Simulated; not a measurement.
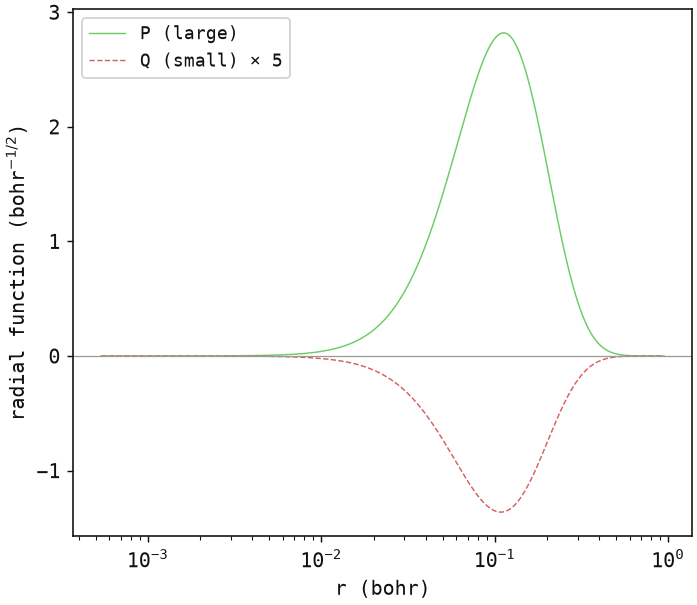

Np⁶¹⁺ (Z = 93, 32 electrons) in the configuration [Ar] 3d10 4s2 4p2 (open shells shared over both j by 2j + 1). Computed with the in-house radial solver: Dirac Kohn-Sham, PBE, spin-unpolarised, spherical densities, point nucleus.

The plot shows the large and small radial components of one occupied spinor.

Question: Which spinor (n, l, j) is it?

Answer: It is 3d5/2. The spinor has κ = −3: the large component has l = 2 and 0 radial nodes, the small one has l = 3. The small component carries 0.91 % of the norm; ⟨r⟩ = 0.135 bohr and the eigenvalue is −7112 eV. The nodes of P give n − l − 1 and its extent picks the shell; Q has as many nodes as P for κ < 0 and one more for κ > 0.

Time and hardware: the run behind this took 0.14 s of wall time on one thread (processor not recorded).
